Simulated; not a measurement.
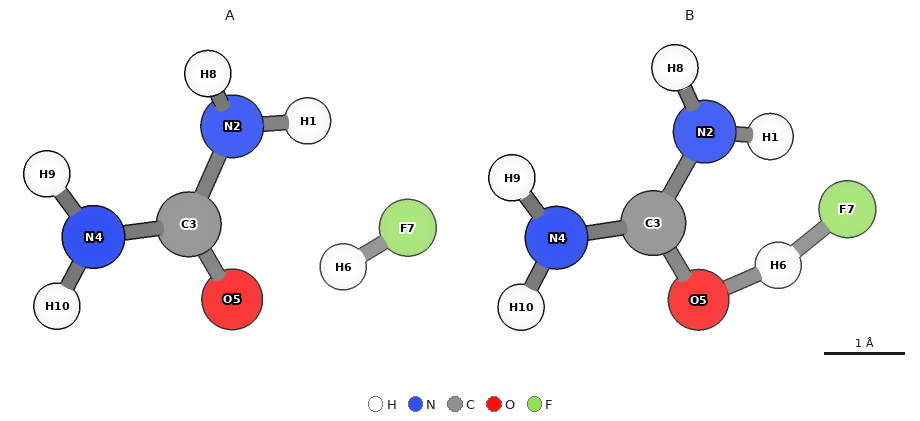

Two geometries of CH₅FN₂O (started from a transition state, displaced along its imaginary mode), drawn at one scale. One is the start of a relaxation, the other its converged end. Style: ball-and-stick. Shown at a tilt.

Theory: RKS PBE0-D4/def2-TZVP. Settings: force threshold 0.005 eV/Å; at most 200 steps.

**Which of the two is the end point?**

Structure A is the relaxed one. Over 14 geometry steps the energy falls by 79.8 kJ/mol. The largest force component goes from 7.1 to 0.0026 eV/Å. F7 moves most after the best rigid fit: 0.38 Å. By element the largest moves are F 0.38 Å, H 0.35 Å, N 0.17 Å, O 0.08 Å, C 0.06 Å. Among the contacts that change: O5–H6 1.137 → 1.530 Å, H6–F7 1.137 → 0.970 Å, H1–N2 0.915 → 1.011 Å, C3–O5 1.264 → 1.233 Å. Bonds break: O5–H6 (1.14 → 1.53 Å). Among the angles between lasting bonds that change: H1–N2–H8 126.2° → 118.1°, N2–C3–N4 122.9° → 116.7°, H1–N2–C3 111.0° → 115.6°. The run took about 2.1 core-minutes on a shared host.
